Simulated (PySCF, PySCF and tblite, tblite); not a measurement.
# 1-cyanocyclopropanecarboxylic acid (C5H5NO2): a path driven as rotation about a bond, and NMR exchange

Aim: the barrier and rate of rotation about a bond in 1-cyanocyclopropanecarboxylic acid (C5H5NO2) (`N#CC1(C(=O)O)CC1`), and what it does to NMR lines.

Programs: PySCF 2.14.0 with density-fitted response routines of our own, and tblite 0.8.0. All values are computed, except where a source is named. Atoms count from 0 throughout.

### Step 1. The starting structure

13 atoms, charge 0, multiplicity 1; geometry from: force field or distance geometry start.

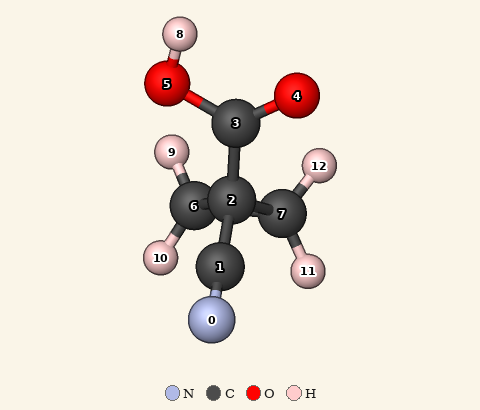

The starting geometry (nitrogen light blue, carbon dark grey, oxygen red, hydrogen pink), atoms numbered.

### Step 2. GFN2-xTB relaxation, start minimum

Job settings and geometry (Å):

```
{"job": {"xc": "GFN2-xTB", "basis": "xTB", "kind": "relax"}, "charge": 0, "multiplicity": 1}
N     -0.374100     2.859700    -0.609400
C     -0.224700     1.751300    -0.343500
C     -0.038400     0.353800     0.002400
C      1.363700    -0.063200     0.116400
O      2.033300     0.055800     1.143700
O      1.860000    -0.641100    -0.993500
C     -1.080700    -0.627300    -0.528500
C     -1.068500    -0.268500     0.934800
H      2.797600    -0.860400    -0.756400
H     -0.751400    -1.624200    -0.803100
H     -1.897200    -0.257500    -1.139800
H     -1.887000     0.340900     1.309900
H     -0.737000    -1.018800     1.649100
```

On the command line:

```console
$ OMP_NUM_THREADS=1 python ens_run.py task.json out
```

The driver reads the study from task.json and runs its stages one after another.

What it wrote:

```text
step      E/eV     max force
  0    -659.76282    2.529
  1    -659.80970    3.063
  2    -659.86495    1.144
  3    -659.86081    2.108
  4    -659.88239    0.279
  5    -659.88806    0.229
  6    -659.89727    0.308
  7    -659.90090    0.184
  8    -659.90310    0.076
  9    -659.90384    0.062
 10    -659.90439    0.057
 11    -659.90491    0.053
 12    -659.90533    0.046
 13    -659.90555    0.039
 14    -659.90571    0.033
 15    -659.90586    0.038
 16    -659.90604    0.039
 17    -659.90623    0.044
 18    -659.90644    0.045
 19    -659.90668    0.056
 20    -659.90693    0.048
 21    -659.90710    0.033
 22    -659.90719    0.024
 23    -659.90725    0.022
 24    -659.90731    0.020
 25    -659.90735    0.017
 26    -659.90738    0.013
 27    -659.90740    0.010
 28    -659.90741    0.009
 29    -659.90742    0.010
 30    -659.90743    0.012
 31    -659.90745    0.008
 32    -659.90745    0.007
 33    -659.90746    0.008
 34    -659.90747    0.010
 35    -659.90748    0.009
 36    -659.90750    0.010
 37    -659.90751    0.012
 38    -659.90752    0.012
 39    -659.90753    0.010
 40    -659.90754    0.010
 41    -659.90756    0.013
 42    -659.90757    0.011
 43    -659.90758    0.008
 44    -659.90758    0.007
 45    -659.90759    0.007
 46    -659.90759    0.007
 47    -659.90760    0.009
 48    -659.90762    0.012
 49    -659.90764    0.013
 50    -659.90768    0.019
 51    -659.90775    0.030
 52    -659.90790    0.061
 53    -659.90813    0.114
 54    -659.90869    0.166
 55    -659.90977    0.116
 56    -659.90719    0.740
 57    -659.91162    0.072
 58    -659.91276    0.074
 59    -659.89704    1.692
 60    -659.91401    0.104
 61    -659.91341    0.242
 62    -659.91418    0.088
 63    -659.91439    0.085
 64    -659.91630    0.128
 65    -659.91794    0.887
 66    -659.92230    0.119
 67    -659.92768    0.190
 68    -659.91629    1.725
 69    -659.93356    0.281
 70    -659.93692    0.222
 71    -659.92832    1.730
 72    -659.94313    0.254
 73    -659.94634    0.327
 74    -659.94153    1.620
 75    -659.95409    0.321
 76    -659.95743    0.337
 77    -659.95910    1.215
 78    -659.96599    0.234
 79    -659.96885    0.230
 80    -659.97004    1.083
 81    -659.97877    0.149
 82    -659.98308    0.164
 83    -659.98381    1.301
 84    -659.99543    0.192
 85    -660.00127    0.176
 86    -660.00077    1.259
 87    -660.01382    0.169
 88    -660.01846    0.173
 89    -660.01591    1.261
 90    -660.02868    0.152
 91    -660.03228    0.155
 92    -660.03843    0.647
 93    -660.04135    0.246
 94    -660.04282    0.176
 95    -660.04593    0.187
 96    -660.04837    0.244
 97    -660.05115    0.187
 98    -660.05344    0.135
 99    -660.05502    0.145
100    -660.05563    0.167
101    -660.05629    0.201
102    -660.05718    0.048
103    -660.05775    0.038
104    -660.05859    0.062
105    -660.05920    0.056
106    -660.06007    0.061
107    -660.06074    0.091
108    -660.06107    0.037
109    -660.06133    0.091
110    -660.06154    0.050
111    -660.06179    0.039
112    -660.06195    0.050
113    -660.06225    0.042
114    -660.06236    0.027
115    -660.06248    0.023
116    -660.06260    0.033
117    -660.06271    0.028
118    -660.06277    0.020
119    -660.06281    0.016
120    -660.06284    0.021
121    -660.06287    0.022
122    -660.06290    0.015
123    -660.06292    0.011
124    -660.06294    0.012
125    -660.06296    0.010
126    -660.06298    0.014
127    -660.06300    0.013
128    -660.06301    0.013
129    -660.06302    0.014
130    -660.06303    0.015
131    -660.06304    0.009
132    -660.06305    0.008
133    -660.06306    0.006
134    -660.06306    0.007
135    -660.06307    0.006
136    -660.06307    0.004
137    -660.06307    0.003
```

Gain 0.300 eV; displacement 0.72 Å root mean square.

### Step 3. Relaxed scan, rotation

Job settings and geometry (Å):

```
{"job": {"xc": "GFN2-xTB", "basis": "xTB", "coordinate": [["t", [2, 3, 5, 8], 0.5], ["t", [4, 3, 5, 8], 0.5]], "kind": "drive"}, "charge": 0, "multiplicity": 1}
N     -0.274091     2.565952    -1.172978
C     -0.168986     1.529834    -0.699873
C     -0.075612     0.240127    -0.104603
C      1.289269    -0.362442    -0.028106
O      1.522154    -1.442081     0.446013
O      2.225623     0.434171    -0.546215
C     -1.238556    -0.723958    -0.295927
C     -1.034646    -0.096923     1.029136
H      3.101515     0.020733    -0.483277
H     -0.969311    -1.762622    -0.416896
H     -2.053299    -0.386933    -0.919026
H     -1.704018     0.686885     1.350367
H     -0.624432    -0.702256     1.823656
```

What it wrote:

```text
point  coordinate     E/eV
  0    104.300     -660.03024
  1    118.900     -659.93881
  2    133.700     -659.80945
  3    148.800     -659.67097
  4    164.200     -659.55855
  5    179.800     -659.50423
  6    195.300     -659.51876
  7    210.700     -659.58818
  8    225.700     -659.67812
  9    240.600     -659.76346
 10    255.300     -659.82226
 11    269.900     -659.84377
```

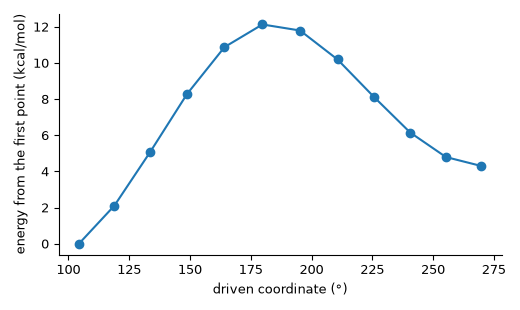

Energy along the scan.

### Step 4. Nudged elastic band, leg 1

The job, as its differences from that of step 3:

```diff
@@ -1,2 +1,2 @@
-{"job": {"xc": "GFN2-xTB", "basis": "xTB", "coordinate": [["t", [2, 3, 5, 8], 0.5], ["t", [4, 3, 5, 8], 0.5]], "kind": "drive"}, "charge": 0, "multiplicity": 1}
+{"job": {"xc": "GFN2-xTB", "basis": "xTB", "kind": "neb"}, "charge": 0, "multiplicity": 1}
 N     -0.274091     2.565952    -1.172978
```

What it wrote:

```text
image   E - E0 / eV
  0       0.0000
  1       0.0708
  2       0.3389
  3       0.5609
  4       0.4611
  5       0.2781
  6       0.2177
```

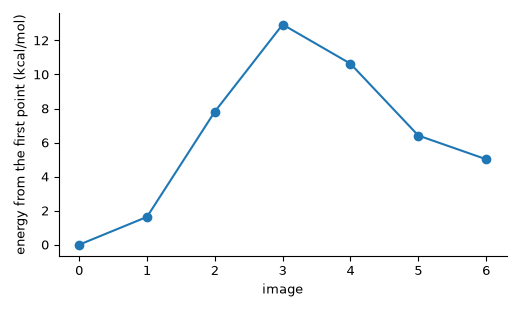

Energy along the band.

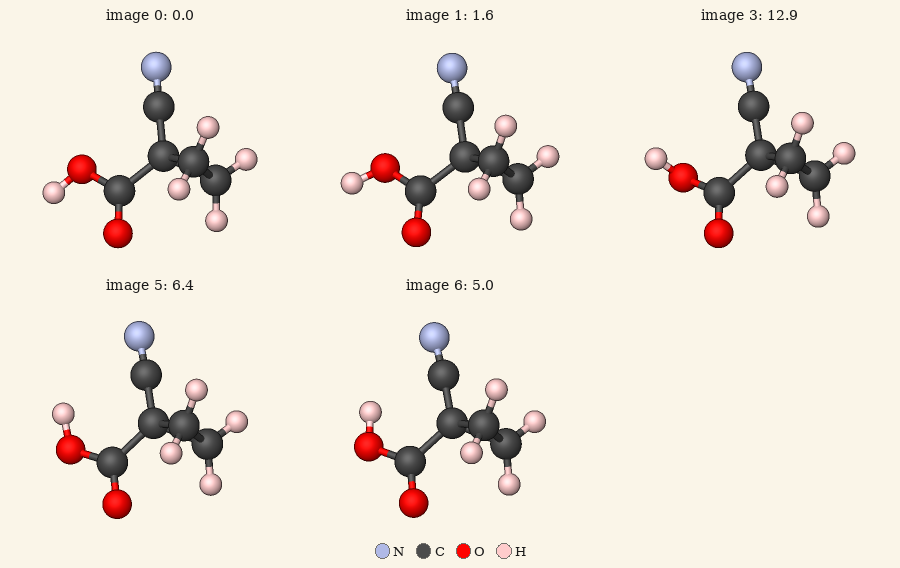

Images along the band, with energies in kcal/mol.

### Step 5. Saddle search, leg 1

Job settings and geometry (Å):

```
{"job": {"xc": "GFN2-xTB", "basis": "xTB", "kind": "saddle"}, "charge": 0, "multiplicity": 1}
N     -0.061651     2.492537    -1.203742
C     -0.049872     1.477347    -0.675964
C     -0.028145     0.199497    -0.050958
C      1.318726    -0.432727     0.122586
O      1.469271    -1.546918     0.527520
O      2.365186     0.399901    -0.150306
C     -1.204565    -0.737071    -0.299466
C     -1.069609    -0.093784     1.024757
H      2.642695     0.392880    -1.070321
H     -0.953921    -1.783735    -0.389537
H     -1.968669    -0.390120    -0.978946
H     -1.733726     0.715390     1.290255
H     -0.725720    -0.693196     1.854123
```

What it wrote:

```text
step      E/eV     max force
  0    -659.50214   0.0235
  1    -659.50212   0.0168
  2    -659.50213   0.0010
lowest wavenumbers (cm-1): -609.1 47.8 131.3 190.6 217.8 229.2
```

Point group C1; 1 imaginary mode, 609i cm⁻¹, carried by H8, O5. Steps downhill from it reached both ends.

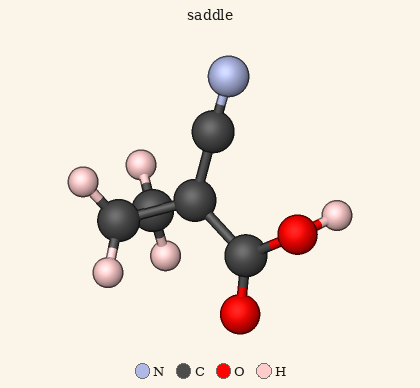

The saddle point.

### Step 6. Shieldings, start: revPBE/pcSseg-1 in chloroform

Job settings and geometry (Å):

```
{"job": {"kind": "nmr", "xc": "revPBE", "basis": "pcSseg-1", "solvent": "chloroform", "pop": false}, "charge": 0, "multiplicity": 1}
N     -0.274091     2.565952    -1.172978
C     -0.168986     1.529834    -0.699873
C     -0.075612     0.240127    -0.104603
C      1.289269    -0.362442    -0.028106
O      1.522154    -1.442081     0.446013
O      2.225623     0.434171    -0.546215
C     -1.238556    -0.723958    -0.295927
C     -1.034646    -0.096923     1.029136
H      3.101515     0.020733    -0.483277
H     -0.969311    -1.762622    -0.416896
H     -2.053299    -0.386933    -0.919026
H     -1.704018     0.686885     1.350367
H     -0.624432    -0.702256     1.823656
```

What it wrote:

```text
coarse grid: 11768 points
cycle   1  E = -398.2924174691  dE =  1.361e+00  |g| = 1.057e+00  |ddm| = 3.510e+00
cycle   2  E = -397.3183053754  dE =  9.741e-01  |g| = 2.437e+00  |ddm| = 3.371e+00
cycle   3  E = -398.4363312093  dE = -1.118e+00  |g| = 5.514e-01  |ddm| = 2.818e+00
cycle   4  E = -398.4948924626  dE = -5.856e-02  |g| = 1.601e-01  |ddm| = 4.889e-01
cycle   5  E = -398.4986181950  dE = -3.726e-03  |g| = 7.161e-02  |ddm| = 1.529e-01
cycle   6  E = -398.4994783107  dE = -8.601e-04  |g| = 3.455e-02  |ddm| = 7.030e-02
cycle   7  E = -398.4997095175  dE = -2.312e-04  |g| = 9.603e-03  |ddm| = 2.866e-02
cycle   8  E = -398.4997278615  dE = -1.834e-05  |g| = 2.377e-03  |ddm| = 8.601e-03
cycle   9  E = -398.4997291619  dE = -1.300e-06  |g| = 4.730e-04  |ddm| = 2.475e-03
final grid: 116312 points
cycle  10  E = -398.5813491432  dE = -2.293e-05  |g| = 1.957e-02  |ddm| = 4.877e-02
cycle  11  E = -398.5810694254  dE =  2.797e-04  |g| = 4.310e-02  |ddm| = 4.847e-02
cycle  12  E = -398.5814137340  dE = -3.443e-04  |g| = 6.807e-03  |ddm| = 3.596e-02
cycle  13  E = -398.5814224169  dE = -8.683e-06  |g| = 1.130e-03  |ddm| = 5.272e-03
cycle  14  E = -398.5814226295  dE = -2.126e-07  |g| = 4.827e-04  |ddm| = 9.822e-04
cycle  15  E = -398.5814226696  dE = -4.017e-08  |g| = 2.570e-04  |ddm| = 5.362e-04
cycle  16  E = -398.5814226829  dE = -1.326e-08  |g| = 5.231e-05  |ddm| = 2.249e-04
cycle  17  E = -398.5814226835  dE = -5.896e-10  |g| = 1.127e-05  |ddm| = 4.973e-05
converged SCF energy = -398.5814226835

GIAO shielding tensors (ppm)
atom      isotropic    diamagn.    paramagn.     s11        s22        s33       span
  0 N      -11.983     343.803    -355.786   -176.124   -153.230    293.405    469.529
  1 C       61.135     257.728    -196.593    -53.482    -53.327    290.215    343.696
  2 C      169.322     256.518     -87.197    137.775    145.995    224.195     86.421
  3 C       12.246     245.054    -232.808    -77.247     43.795     70.189    147.436
  4 O      -44.426     403.633    -448.059   -244.443   -175.722    286.887    531.329
  5 O      108.310     389.985    -281.675    -43.667    149.679    218.918    262.586
  6 C      157.215     248.651     -91.436    121.855    169.568    180.224     58.369
  7 C      157.159     248.655     -91.497    121.724    169.562    180.189     58.466
  8 H       24.641      28.769      -4.128     18.803     21.795     33.324     14.521
  9 H       30.055      30.259      -0.205     24.911     27.444     37.809     12.898
 10 H       29.985      29.705       0.281     24.987     26.864     38.106     13.119
 11 H       29.987      29.714       0.274     24.991     26.867     38.104     13.113
 12 H       30.056      30.264      -0.208     24.913     27.449     37.804     12.891
```

Run time: 13 s. Hardware: 1 thread of AMD EPYC 7B13, shared host; peak memory 0.61 GiB.

This run: HOMO -6.89 eV, LUMO -1.30 eV; dipole 3.11 D.

### Step 7. Shieldings, saddle of leg 1: revPBE/pcSseg-1 in chloroform

Job settings and geometry (Å):

```
{"job": {"kind": "nmr", "xc": "revPBE", "basis": "pcSseg-1", "solvent": "chloroform", "pop": false}, "charge": 0, "multiplicity": 1}
N     -0.065344     2.487134    -1.214190
C     -0.048728     1.473251    -0.683971
C     -0.027402     0.196236    -0.057203
C      1.317928    -0.438863     0.117249
O      1.464581    -1.558649     0.507820
O      2.367495     0.397034    -0.132394
C     -1.207396    -0.737216    -0.297372
C     -1.064755    -0.091278     1.024792
H      2.643705     0.416317    -1.052707
H     -0.959808    -1.784857    -0.384333
H     -1.974521    -0.390114    -0.973466
H     -1.725690     0.720173     1.290752
H     -0.720065    -0.689168     1.855024
```

What it wrote:

```text
coarse grid: 11768 points
cycle   1  E = -398.2595855626  dE =  1.361e+00  |g| = 1.090e+00  |ddm| = 3.499e+00
cycle   2  E = -397.1712129990  dE =  1.088e+00  |g| = 2.564e+00  |ddm| = 3.592e+00
cycle   3  E = -398.4233528950  dE = -1.252e+00  |g| = 5.143e-01  |ddm| = 2.990e+00
cycle   4  E = -398.4745300903  dE = -5.118e-02  |g| = 1.695e-01  |ddm| = 5.109e-01
cycle   5  E = -398.4783396057  dE = -3.810e-03  |g| = 9.124e-02  |ddm| = 1.835e-01
cycle   6  E = -398.4798092011  dE = -1.470e-03  |g| = 3.727e-02  |ddm| = 8.388e-02
cycle   7  E = -398.4800856921  dE = -2.765e-04  |g| = 8.312e-03  |ddm| = 3.180e-02
cycle   8  E = -398.4800990416  dE = -1.335e-05  |g| = 2.340e-03  |ddm| = 8.032e-03
cycle   9  E = -398.4801002703  dE = -1.229e-06  |g| = 4.843e-04  |ddm| = 2.419e-03
final grid: 116312 points
cycle  10  E = -398.5625432012  dE = -1.503e-05  |g| = 2.069e-02  |ddm| = 4.975e-02
cycle  11  E = -398.5621682747  dE =  3.749e-04  |g| = 4.890e-02  |ddm| = 5.436e-02
cycle  12  E = -398.5626150088  dE = -4.467e-04  |g| = 7.356e-03  |ddm| = 4.019e-02
cycle  13  E = -398.5626251564  dE = -1.015e-05  |g| = 1.122e-03  |ddm| = 6.067e-03
cycle  14  E = -398.5626253327  dE = -1.763e-07  |g| = 6.425e-04  |ddm| = 1.079e-03
cycle  15  E = -398.5626254161  dE = -8.340e-08  |g| = 2.084e-04  |ddm| = 6.352e-04
cycle  16  E = -398.5626254249  dE = -8.773e-09  |g| = 4.223e-05  |ddm| = 1.990e-04
cycle  17  E = -398.5626254253  dE = -3.760e-10  |g| = 1.197e-05  |ddm| = 4.496e-05
converged SCF energy = -398.5626254253

GIAO shielding tensors (ppm)
atom      isotropic    diamagn.    paramagn.     s11        s22        s33       span
  0 N      -13.530     344.408    -357.938   -176.779   -153.127    289.316    466.095
  1 C       60.886     258.704    -197.817    -54.534    -52.920    290.113    344.646
  2 C      164.512     258.976     -94.465    132.352    139.558    221.626     89.274
  3 C        4.789     243.931    -239.142    -89.878     42.595     61.650    151.528
  4 O     -129.134     402.714    -531.848   -406.853   -274.652    294.103    700.956
  5 O      155.237     390.965    -235.728     49.428    182.400    233.882    184.454
  6 C      155.333     249.319     -93.986    118.997    169.135    177.866     58.869
  7 C      153.219     248.851     -95.632    116.603    169.167    173.886     57.283
  8 H       26.911      30.255      -3.344     21.082     23.121     36.531     15.450
  9 H       29.953      30.610      -0.658     24.981     27.255     37.623     12.643
 10 H       29.932      30.087      -0.156     24.989     26.968     37.838     12.849
 11 H       29.828      29.809       0.019     24.988     26.765     37.732     12.744
 12 H       29.961      30.187      -0.226     25.171     27.272     37.441     12.269
```

It took 18 s on 1 thread of AMD EPYC 7B13, shared host; peak memory 0.61 GiB.

In short: HOMO -6.95 eV, LUMO -1.89 eV; dipole 2.83 D.

The fields below are evaluated on a grid from the run's orbitals.

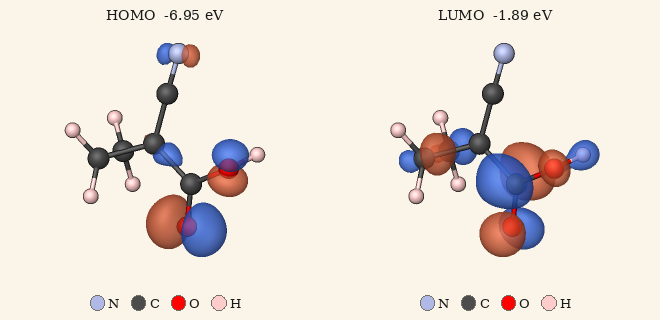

revPBE/pcSseg-1 orbitals near the gap, drawn at the value that encloses 70 % of each; the two colours are the two signs.

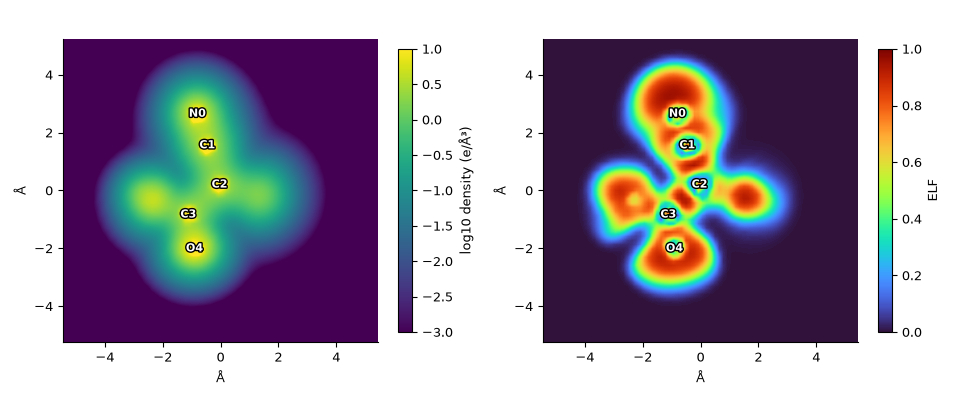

Density (left) and ELF (right) in a plane through or near 5 of the atoms.

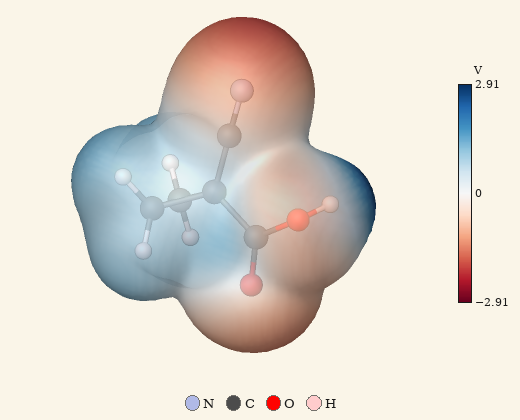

Electrostatic potential on the surface of density 0.002 e/bohr³; red is low, blue high. It runs from -1.83 V near N0 to 2.91 V near H8.

### Step 8. Shieldings, end: revPBE/pcSseg-1 in chloroform

Job settings and geometry (Å):

```
{"job": {"kind": "nmr", "xc": "revPBE", "basis": "pcSseg-1", "solvent": "chloroform", "pop": false}, "charge": 0, "multiplicity": 1}
N      0.123196     2.416775    -1.288393
C      0.036930     1.409339    -0.748345
C      0.006677     0.156001    -0.084715
C      1.338011    -0.529765     0.116171
O      1.424844    -1.590087     0.664035
O      2.413683     0.111944    -0.351521
C     -1.196659    -0.752235    -0.302475
C     -1.040714    -0.065907     0.998888
H      2.215577     0.961063    -0.775613
H     -0.975274    -1.807916    -0.351766
H     -1.952012    -0.409182    -0.993768
H     -1.684368     0.767802     1.237185
H     -0.712233    -0.648185     1.846763
```

What it wrote:

```text
coarse grid: 11768 points
cycle   1  E = -398.2774264707  dE =  1.373e+00  |g| = 1.078e+00  |ddm| = 3.488e+00
cycle   2  E = -397.1616182652  dE =  1.116e+00  |g| = 2.581e+00  |ddm| = 3.869e+00
cycle   3  E = -398.4367567444  dE = -1.275e+00  |g| = 5.192e-01  |ddm| = 3.288e+00
cycle   4  E = -398.4875363748  dE = -5.078e-02  |g| = 1.787e-01  |ddm| = 5.109e-01
cycle   5  E = -398.4923335186  dE = -4.797e-03  |g| = 7.438e-02  |ddm| = 1.794e-01
cycle   6  E = -398.4933104727  dE = -9.770e-04  |g| = 3.346e-02  |ddm| = 7.551e-02
cycle   7  E = -398.4935213815  dE = -2.109e-04  |g| = 1.113e-02  |ddm| = 2.941e-02
cycle   8  E = -398.4935459203  dE = -2.454e-05  |g| = 2.703e-03  |ddm| = 1.011e-02
cycle   9  E = -398.4935476075  dE = -1.687e-06  |g| = 4.988e-04  |ddm| = 2.863e-03
final grid: 116312 points
cycle  10  E = -398.5760579707  dE = -2.197e-05  |g| = 1.954e-02  |ddm| = 4.979e-02
cycle  11  E = -398.5757693541  dE =  2.886e-04  |g| = 4.366e-02  |ddm| = 5.135e-02
cycle  12  E = -398.5761231910  dE = -3.538e-04  |g| = 6.287e-03  |ddm| = 3.763e-02
cycle  13  E = -398.5761307036  dE = -7.513e-06  |g| = 1.089e-03  |ddm| = 5.266e-03
cycle  14  E = -398.5761308918  dE = -1.882e-07  |g| = 4.622e-04  |ddm| = 9.565e-04
cycle  15  E = -398.5761309279  dE = -3.615e-08  |g| = 2.604e-04  |ddm| = 5.412e-04
cycle  16  E = -398.5761309415  dE = -1.361e-08  |g| = 5.849e-05  |ddm| = 2.325e-04
cycle  17  E = -398.5761309423  dE = -7.391e-10  |g| = 1.092e-05  |ddm| = 5.446e-05
converged SCF energy = -398.5761309423

GIAO shielding tensors (ppm)
atom      isotropic    diamagn.    paramagn.     s11        s22        s33       span
  0 N      -19.858     344.208    -364.066   -188.915   -154.476    283.818    472.733
  1 C       60.074     260.089    -200.015    -55.786    -54.261    290.267    346.053
  2 C      168.021     260.273     -92.252    139.007    140.305    224.750     85.742
  3 C       15.144     244.754    -229.610    -69.241     44.037     70.636    139.877
  4 O      -39.762     402.481    -442.243   -298.905   -148.955    328.575    627.480
  5 O      108.229     389.911    -281.682    -87.288    203.780    208.195    295.484
  6 C      156.899     249.418     -92.518    121.865    169.457    179.376     57.512
  7 C      156.885     249.403     -92.518    121.843    169.450    179.361     57.518
  8 H       22.817      32.553      -9.736     16.653     25.038     26.760     10.107
  9 H       30.039      30.538      -0.500     24.911     27.472     37.733     12.822
 10 H       29.977      30.156      -0.179     25.022     26.860     38.050     13.027
 11 H       29.979      30.158      -0.179     25.022     26.863     38.051     13.029
 12 H       30.038      30.538      -0.500     24.913     27.469     37.730     12.817
```

Run time: 13 s. Hardware: 1 thread of AMD EPYC 7B13, shared host; peak memory 0.69 GiB.

Key values: HOMO -6.97 eV, LUMO -1.34 eV; dipole 2.79 D.

(Part 1 of 2 ends here.)
